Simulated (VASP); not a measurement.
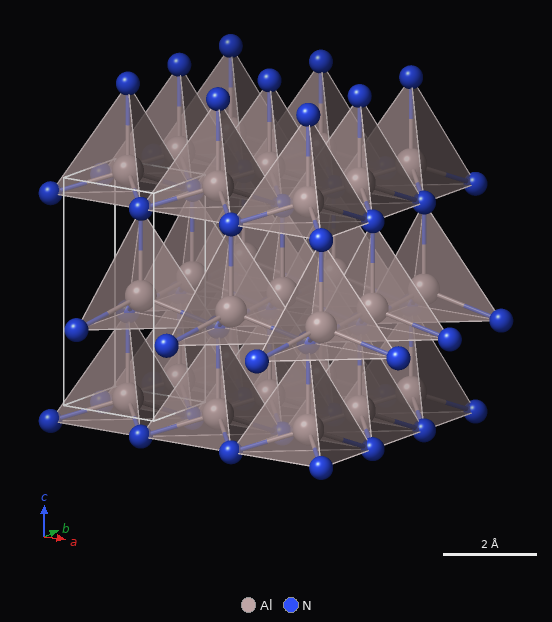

*The structure (polyhedral view of the cell of the calculation, repeated 3 × 3 × 1, seen slightly off an axis; polyhedra are completed across the faces of the cell).*

# Dielectric calculation, with input and output: AlN

System: AlN (P6₃mc, 4 atoms in the cell).
Method: Kohn-Sham DFT of a periodic cell, r2SCAN, VASP PAW PBE potentials, recommended, no spin polarisation (VASP 6.6.1).

The structure was built on a prototype by a generator; it need not be a known phase.

### INCAR
```
PREC     = Accurate       # precision mode
ENCUT    = 520            # plane-wave cutoff, eV
EDIFF    = 1E-8           # SCF threshold, eV
ISMEAR   = 0              # smearing method
SIGMA    = 0.05           # smearing width, eV
LREAL    = F              # projectors in reciprocal space
LASPH    = T              # aspherical terms in the spheres
NELM     = 100            # most SCF steps
ALGO     = Normal         # electronic algorithm
ISIF     = 2              # what is computed and relaxed
LWAVE    = F              # write WAVECAR
LCHARG   = F              # write CHGCAR
METAGGA  = R2SCAN         # meta-GGA
LMIXTAU  = T            
LCALCEPS = T
```

### KPOINTS
```
regular mesh
0
Gamma
  9 9 6
```

### POSCAR
```
AlN
1.0
    3.1040630000      0.0000000000      0.0000000000
   -1.5520315000      2.6881974129      0.0000000000
    0.0000000000      0.0000000000      4.9807290000
Al N
2 2
Direct
    0.3333333333      0.6666666667      0.0000000000
    0.6666666667      0.3333333333      0.5000000000
    0.3333333333      0.6666666667      0.3811940000
    0.6666666667      0.3333333333      0.8811940000
```

Launch command:
```bash
cat potpaw_PBE.64/Al/POTCAR potpaw_PBE.64/N/POTCAR > POTCAR
mpirun -np 1 vasp_std > vasp.out
```

### OSZICAR
```
N       E                     dE             d eps       ncg     rms          rms(c)
DAV:   1     0.423342930317E+02    0.42334E+02   -0.79611E+03  1152   0.124E+03
DAV:   2    -0.430654501663E+02   -0.85400E+02   -0.78935E+02  1704   0.234E+02
DAV:   3    -0.470851256270E+02   -0.40197E+01   -0.40030E+01  1504   0.547E+01
DAV:   4    -0.471194579516E+02   -0.34332E-01   -0.34325E-01  1324   0.589E+00
DAV:   5    -0.471199688060E+02   -0.51085E-03   -0.51085E-03  1436   0.736E-01    0.126E+01
DAV:   6    -0.390201572541E+02    0.80998E+01   -0.14463E+01  1372   0.291E+01    0.568E+00
DAV:   7    -0.378839575028E+02    0.11362E+01   -0.63774E-01  1216   0.830E+00    0.311E+00
DAV:   8    -0.400815475500E+02   -0.21976E+01   -0.15196E+00  1416   0.106E+01    0.231E+00
DAV:   9    -0.382423894009E+02    0.18392E+01   -0.98285E-01  1156   0.971E+00    0.445E-01
DAV:  10    -0.381913641257E+02    0.51025E-01   -0.65657E-02  1228   0.315E+00    0.455E-01
[... 55 further cycles ...]
DMP:   4    -0.384510114558E+02   -0.30388E-05   -0.14333E-05  1200   0.319E-05   0.755E-06
DMP:   5    -0.384510120283E+02   -0.57246E-06   -0.94398E-06  1200   0.259E-05  -0.449E-06
DMP:   6    -0.384510124973E+02   -0.46901E-06   -0.60296E-06  1200   0.131E-05   0.380E-06
DMP:   7    -0.384510127713E+02   -0.27400E-06   -0.28422E-06  1200   0.605E-06   0.204E-06
DMP:   8    -0.384510128869E+02   -0.11562E-06   -0.16276E-06  1200   0.365E-06   0.799E-07
DMP:   9    -0.384510129699E+02   -0.82916E-07   -0.10337E-06  1200   0.205E-06   0.104E-06
DMP:  10    -0.384510130301E+02   -0.60203E-07   -0.52207E-07  1200   0.932E-07   0.718E-07
DMP:  11    -0.384510130605E+02   -0.30469E-07   -0.23684E-07  1200   0.457E-07   0.261E-07
DMP:  12    -0.384510130747E+02   -0.14198E-07   -0.12641E-07  1200   0.261E-07   0.105E-07
DMP:  13    -0.384510130837E+02   -0.89683E-08   -0.69209E-08  1200   0.135E-07   0.726E-08
   1 F= -.38451013E+02 E0= -.38451013E+02  d E =-.649792E-12
```

### Parts of OUTCAR
```
PREC = Accurate
   ENCUT = 520
   EDIFF = 1E-8
   ISMEAR = 0
   LREAL = F
   LASPH = T
   NELM = 100
   ISIF = 2
   METAGGA = R2SCAN

 ion  position               nearest neighbor table
   1  0.333  0.667  0.000-   4 1.89   4 1.89   4 1.89   3 1.90   2 3.07   2 3.07   2 3.07   2 3.07
                             2 3.07   2 3.07
   2  0.667  0.333  0.500-   3 1.89   3 1.89   3 1.89   4 1.90   1 3.07   1 3.07   1 3.07   1 3.07
                             1 3.07   1 3.07
   3  0.333  0.667  0.381-   2 1.89   2 1.89   2 1.89   1 1.90
   4  0.667  0.333  0.881-   1 1.89   1 1.89   1 1.89   2 1.90

  LATTYP: Found a hexagonal cell.
 ALAT       =     3.1040630000
 C/A-ratio  =     1.6045837343

  Lattice vectors:

 A1 = (   3.1040630000,   0.0000000000,   0.0000000000)
 A2 = (  -1.5520315000,   2.6881974129,   0.0000000000)
 A3 = (   0.0000000000,   0.0000000000,   4.9807290000)

Analysis of symmetry for initial positions (statically):
=====================================================================
 Subroutine PRICEL returns:
 Original cell was already a primitive cell.

 Routine SETGRP: Setting up the symmetry group for a
 hexagonal supercell.

 Subroutine GETGRP returns: Found 12 space group operations
 (whereof  6 operations were pure point group operations)
 out of a pool of 24 trial point group operations.

The static configuration has the point symmetry C_3v.
 The point group associated with its full space group is C_6v.

Analysis of symmetry for dynamics (positions and initial velocities):
=====================================================================
 Subroutine PRICEL returns:
 Original cell was already a primitive cell.

 Routine SETGRP: Setting up the symmetry group for a
 hexagonal supercell.

 Subroutine GETGRP returns: Found 12 space group operations
 (whereof  6 operations were pure point group operations)
 out of a pool of 24 trial point group operations.

The dynamic configuration has the point symmetry C_3v.
 The point group associated with its full space group is C_6v.

 Subroutine INISYM returns: Found 12 space group operations
 (whereof  6 operations are pure point group operations),
 and found     1 'primitive' translations

----------------------------------------------------------------------------------------

                                     Primitive cell

  volume of cell :      41.5609

  direct lattice vectors                    reciprocal lattice vectors
     3.104063000  0.000000000  0.000000000     0.322158410  0.185998245  0.000000000
    -1.552031500  2.688197413  0.000000000     0.000000000  0.371996489  0.000000000
     0.000000000  0.000000000  4.980729000     0.000000000  0.000000000  0.200773822

  length of vectors
     3.104063000  3.104063000  4.980729000     0.371996489  0.371996489  0.200773822

  position of ions in fractional coordinates (direct lattice)
     0.333333333  0.666666667  0.000000000
     0.666666667  0.333333333  0.500000000
     0.333333333  0.666666667  0.381194000
     0.666666667  0.333333333  0.881194000

  ion indices of the primitive-cell ions
   primitive index   ion index
                 1           1
                 2           2
                 3           3
                 4           4

----------------------------------------------------------------------------------------

 KPOINTS: regular mesh

Automatic generation of k-mesh.
 Grid dimensions read from file:
 generate k-points for:    9    9    6

 Generating k-lattice:

  Cartesian coordinates                     Fractional coordinates (reciprocal lattice)
     0.035795379  0.020666472  0.000000000     0.111111111  0.000000000  0.000000000
     0.000000000  0.041332943  0.000000000     0.000000000  0.111111111  0.000000000
     0.000000000  0.000000000  0.033462304     0.000000000  0.000000000  0.166666667

  Length of vectors
     0.041332943  0.041332943  0.033462304

  Shift w.r.t. Gamma in fractional coordinates (k-lattice)
     0.000000000  0.000000000  0.000000000

 Subroutine IBZKPT returns following result:
 ===========================================

 Found     48 irreducible k-points:

 Following reciprocal coordinates:
            Coordinates               Weight
  0.000000  0.000000  0.000000      1.000000
  0.111111  0.000000  0.000000      6.000000
  0.222222 -0.000000  0.000000      6.000000
  0.333333  0.000000  0.000000      6.000000
  0.444444 -0.000000  0.000000      6.000000
  0.111111  0.111111  0.000000      6.000000
  0.222222  0.111111  0.000000     12.000000
  0.333333  0.111111  0.000000     12.000000
  0.444444  0.111111  0.000000      6.000000
  0.222222  0.222222  0.000000      6.000000
  0.333333  0.222222  0.000000     12.000000
  0.333333  0.333333  0.000000      2.000000
  0.000000  0.000000  0.166667      2.000000
  0.111111  0.000000  0.166667     12.000000
  0.222222 -0.000000  0.166667     12.000000
  0.333333  0.000000  0.166667     12.000000
  0.444444 -0.000000  0.166667     12.000000
  0.111111  0.111111  0.166667     12.000000
  0.222222  0.111111  0.166667     24.000000
  0.333333  0.111111  0.166667     24.000000
  0.444444  0.111111  0.166667     12.000000
  0.222222  0.222222  0.166667     12.000000
  0.333333  0.222222  0.166667     24.000000
  0.333333  0.333333  0.166667      4.000000
 [... further k-points ...]
   k-points           NKPTS =     48   k-points in BZ     NKDIM =     48   number of bands    NBANDS=     12
   number of dos      NEDOS =    301   number of ions     NIONS =      4
   total plane-waves  NPLWV =  23040
   dimension x,y,z NGX =    24 NGY =   24 NGZ =   40
   dimension x,y,z NGXF=    48 NGYF=   48 NGZF=   80
   ions per type =               2   2
   NGX,Y,Z   is equivalent  to a cutoff of  12.85, 12.85, 13.35 a.u.
   NGXF,Y,Z  is equivalent  to a cutoff of  25.71, 25.71, 26.70 a.u.
 SYSTEM =  unknown system
   PREC   = accura    normal or accurate (medium, high low for compatibility)
   ISTART =      0    job   : 0-new  1-cont  2-samecut
   ICHARG =      2    charge: 1-file 2-atom 10-const
   ISPIN  =      1    spin polarized calculation?
   LNONCOLLINEAR =      F non collinear calculations
   LSORBIT =      F    spin-orbit coupling
   LASPH  =      T    aspherical Exc in radial PAW
   ENCUT  =  520.0 eV  38.22 Ry    6.18 a.u.   5.77  5.77  9.26*2*pi/ulx,y,z
   NELM   =    100;   NELMIN=  2; NELMDL= -5     # of ELM steps
   EDIFF  = 0.1E-07   stopping-criterion for ELM
   LREAL  =      F    real-space projection
   EDIFFG = 0.1E-06   stopping-criterion for IOM
   NSW    =      0    number of steps for IOM
   IBRION =     -1    ionic relax: 0-MD 1-quasi-New 2-CG
   NFREE  =      0    steps in history (QN), initial steepest desc. (CG)
   ISIF   =      2    stress and relaxation
   ISYM   =      2    0-nonsym 1-usesym 2-fastsym
   POTIM  = 0.5000    time-step for ionic-motion
   TEBEG  =    0.0;   TEEND  =   0.0 temperature during run
   PSTRESS=    0.0 pullay stress
   NELECT =      16.0000    total number of electrons
   NUPDOWN=      -1.0000    fix difference up-down
   EMIN   =  10.00;   EMAX   =-10.00  energy-range for DOS
   EFERMI =   0.00;   METHOD = LEGACY
   ISMEAR =     0;   SIGMA  =   0.05  broadening in eV -4-tet -1-fermi 0-gaus
   EFERMI_NEDOS =   21; number of points for ismear=-14 and -15
   IALGO  =     38    algorithm
   IMIX   =      4    mixing-type and parameters
     AMIX     =   0.40;   BMIX     =  1.00
     AMIX_MAG =   1.60;   BMIX_MAG =  1.00
  volume/ion in A,a.u.               =      10.39        70.12
  Fermi-wavevector in a.u.,A,eV,Ry     =   1.190931  2.250533 19.297372  1.418317
  Thomas-Fermi vector in A             =   2.327004
   LORBIT       =      0    0 simple, 1 ext, 2 COOP (PROOUT), +10 PAW based schemes
   METAGGA = R2SCAN    functional components
   LHFCALC =     F    Hartree Fock is set to
   AEXX    =    0.0000 exact exchange contribution
   IVDW    =     0    specifies the selected vdW correction
   LEPSILON=     F    determine dielectric tensor
   LRPA    =     F    only Hartree local field effects (RPA)
   LRPA       =     F
 non-spin polarized calculation
 Gauss-broadening in eV      SIGMA  =   0.05
  energy-cutoff  :      520.00
  volume of cell :       41.56
 maximum number of plane-waves:      1140
 NGX is ok and might be reduce to    24
   NGX = 11   NGY = 11   NGZ = 19

 Total electronic dipole moment: p[elc]=(    -0.00000     0.00000    -0.53401 ) |e| Angst

 number of electron      15.9999996 magnetization

 Free energy of the ion-electron system (eV)
  ---------------------------------------------------
  ext. energy  EPLUGINS =         0.00000000
  ---------------------------------------------------
  free energy    TOTEN  =       -38.45101308 eV

  energy without entropy =      -38.45101308  energy(sigma->0) =      -38.45101308

 E-fermi :   6.1328     XC(G=0): -11.4223     alpha+bet :-15.9932

 val. band max:        5.9188154857   @ k =   0.0000   0.0000   0.0000
 cond. band min:   10000.0000000000   @ k =   0.0000   0.0000   0.0000
 fundamental gap:   9994.0811845143
 Fermi energy:         6.1327536943

 k-point     1 :       0.0000    0.0000    0.0000
  band No.  band energies     occupation
      1     -10.0579      2.00000
      2      -7.9375      2.00000
      3      -0.1508      2.00000
      4       5.0532      2.00000
      5       5.0532      2.00000
      6       5.7104      2.00000
      7       5.7104      2.00000
      8       5.9188      2.00000
      9   10000.0000      0.00000
     10   10000.0000      0.00000
     11   10000.0000      0.00000
     12   10000.0000      0.00000

 k-point     2 :       0.1111    0.0000    0.0000
  band No.  band energies     occupation
      1      -9.8998      2.00000
      2      -7.8496      2.00000
      3       0.0406      2.00000
      4       4.3511      2.00000
      5       4.8517      2.00000
      6       5.0415      2.00000
      7       5.6828      2.00000
      8       5.8479      2.00000
      9   10000.0000      0.00000
     10   10000.0000      0.00000
     11   10000.0000      0.00000
     12   10000.0000      0.00000

 k-point     3 :       0.2222   -0.0000    0.0000
  band No.  band energies     occupation
      1      -9.4526      2.00000
      2      -7.6301      2.00000
      3       0.5952      2.00000
      4       2.8358      2.00000
      5       3.7669      2.00000
      6       4.4371      2.00000
      7       5.5510      2.00000
      8       5.5861      2.00000
      9   10000.0000      0.00000
     10   10000.0000      0.00000
     11   10000.0000      0.00000
     12   10000.0000      0.00000

 k-point     4 :       0.3333    0.0000    0.0000
  band No.  band energies     occupation
      1      -8.8138      2.00000
      2      -7.4188      2.00000
      3       1.3818      2.00000
      4       1.4413      2.00000
      5       2.5595      2.00000
      6       4.0503      2.00000
      7       5.0504      2.00000
      8       5.3662      2.00000
      9   10000.0000      0.00000
     10   10000.0000      0.00000
     11   10000.0000      0.00000
     12   10000.0000      0.00000

 k-point     5 :       0.4444   -0.0000    0.0000
  band No.  band energies     occupation
      1      -8.2185      2.00000
      2      -7.3931      2.00000
      3       0.5235      2.00000
      4       1.8044      2.00000
      5       2.3422      2.00000
      6       3.8274      2.00000
      7       4.3287      2.00000
      8       5.2403      2.00000
      9   10000.0000      0.00000
     10   10000.0000      0.00000
     11   10000.0000      0.00000
     12   10000.0000      0.00000

 [... the levels of 18 k-points are left out ...]

 k-point    24 :       0.3333    0.3333    0.1667
  band No.  band energies     occupation
      1      -7.5690      2.00000
      2      -7.5690      2.00000
      3       1.1551      2.00000
      4       1.7334      2.00000
      5       1.7334      2.00000
      6       3.1708      2.00000
      7       4.0344      2.00000
      8       4.0344      2.00000
      9   10000.0000      0.00000
     10   10000.0000      0.00000
     11   10000.0000      0.00000
     12   10000.0000      0.00000

 [... further k-points ...]

------------------------ aborting loop because EDIFF is reached ----------------------------------------

            Ionic dipole moment: p[ion]=(     0.00000     0.00000    -0.93668 ) |e| Angst

 Total electronic dipole moment: p[elc]=(    -0.00000    -0.00000    -0.52640 ) |e| Angst

 MACROSCOPIC STATIC DIELECTRIC TENSOR (including local field effects)
 ------------------------------------------------------
           4.121857    -0.000000     0.000000
           0.000000     4.121857     0.000000
          -0.000000    -0.000000     4.313195
 ------------------------------------------------------

 PIEZOELECTRIC TENSOR (including local field effects) (e Angst)
          XX          YY          ZZ          XY          YZ          ZX
  --------------------------------------------------------------------------------
  x     0.00000     0.00000     0.00000     0.00000     0.00000     0.85201
  y    -0.00000     0.00000    -0.00000     0.00000     0.85201     0.00000
  z     0.65963     0.65963    -1.00342    -0.00000     0.00000    -0.00000

 PIEZOELECTRIC TENSOR (including local field effects) (C/m^2)
          XX          YY          ZZ          XY          YZ          ZX
  --------------------------------------------------------------------------------
  x     0.00000     0.00000     0.00000     0.00000     0.00000     0.32845
  y    -0.00000     0.00000    -0.00000     0.00000     0.32845     0.00000
  z     0.25429     0.25429    -0.38682    -0.00000     0.00000    -0.00000

 BORN EFFECTIVE CHARGES (including local field effects) (in |e|, cummulative output)
 ---------------------------------------------------------------------------------
 ion    1
    1     2.49855    -0.00000     0.00000
    2    -0.00000     2.49855     0.00000
    3    -0.00000    -0.00000     2.64929
 ion    2
    1     2.49855    -0.00000     0.00000
    2    -0.00000     2.49855    -0.00000
    3     0.00000     0.00000     2.64929
 ion    3
    1    -2.49855     0.00000     0.00000
    2    -0.00000    -2.49855     0.00000
    3     0.00000    -0.00000    -2.64929
 ion    4
    1    -2.49855     0.00000    -0.00000
    2     0.00000    -2.49855    -0.00000
    3    -0.00000     0.00000    -2.64929

  FORCE on cell =-STRESS in cart. coord.  units (eV):
  Direction    XX          YY          ZZ          XY          YZ          ZX
  --------------------------------------------------------------------------------------
  -------------------------------------------------------------------------------------
  Total       -0.0031349     -0.0031349     -0.0722559      0.0000000     -0.0000000      0.0000000
  in kB       -0.1208521     -0.1208521     -2.7854770      0.0000000     -0.0000000      0.0000000
  external PRESSURE =      -1.0090604 kB  Pullay stress =       0.0000000 kB

 VOLUME and BASIS-vectors are now :
 -----------------------------------------------------------------------------
  energy-cutoff  :      520.00
  volume of cell :       41.56
      direct lattice vectors                 reciprocal lattice vectors
     3.104063000  0.000000000  0.000000000     0.322158410  0.185998245  0.000000000
    -1.552031500  2.688197413  0.000000000     0.000000000  0.371996489  0.000000000
     0.000000000  0.000000000  4.980729000     0.000000000  0.000000000  0.200773822

 POSITION                                       TOTAL-FORCE (eV/Angst)
 -----------------------------------------------------------------------------------
     -0.00000      1.79213      0.00000        -0.000000      0.000000     -0.014568
      1.55203      0.89607      2.49036         0.000000     -0.000000     -0.014568
     -0.00000      1.79213      1.89862        -0.000000      0.000000      0.014568
      1.55203      0.89607      4.38899        -0.000000      0.000000      0.014568
 -----------------------------------------------------------------------------------
    total drift:                               -0.000000     -0.000000     -0.021866

  FREE ENERGIE OF THE ION-ELECTRON SYSTEM (eV)
  ---------------------------------------------------
  free  energy   TOTEN  =       -38.4510130837 eV

  energy  without entropy=      -38.4510130837  energy(sigma->0) =      -38.45101308
```

### CONTCAR
```
AlN
   1.00000000000000
     3.1040630000000000    0.0000000000000000    0.0000000000000000
    -1.5520315000000000    2.6881974129000001    0.0000000000000000
     0.0000000000000000    0.0000000000000000    4.9807290000000002
  Al              N
     2     2
Direct
     0.3333333332999970    0.6666666667000030    0.0000000000000000
     0.6666666667000030    0.3333333332999970    0.5000000000000000
     0.3333333332999970    0.6666666667000030    0.3811940000000007
     0.6666666667000030    0.3333333332999970    0.8811940000000007

  0.00000000E+00  0.00000000E+00  0.00000000E+00
  0.00000000E+00  0.00000000E+00  0.00000000E+00
  0.00000000E+00  0.00000000E+00  0.00000000E+00
  0.00000000E+00  0.00000000E+00  0.00000000E+00
```

### Key numbers

```json
{"quantity": "outcome", "value": "converged"}
{"quantity": "space group (tolerance 0.01 Å)", "value": "P6₃mc (186)"}
{"quantity": "electrons treated", "value": "16"}
{"quantity": "Fermi energy of the self-consistent step", "value": "6.133 eV"}
{"quantity": "gap on the k-point mesh", "value": "4.94 eV"}
{"quantity": "ε∞ (xx, yy, zz)", "value": "4.12, 4.12, 4.31"}
{"quantity": "hardware", "value": "1 thread of Intel Xeon (Sapphire Rapids), 64 GiB of memory available, shared host"}
{"quantity": "wall time", "value": "29 min"}
{"quantity": "peak memory", "value": "0.57 GiB"}
```
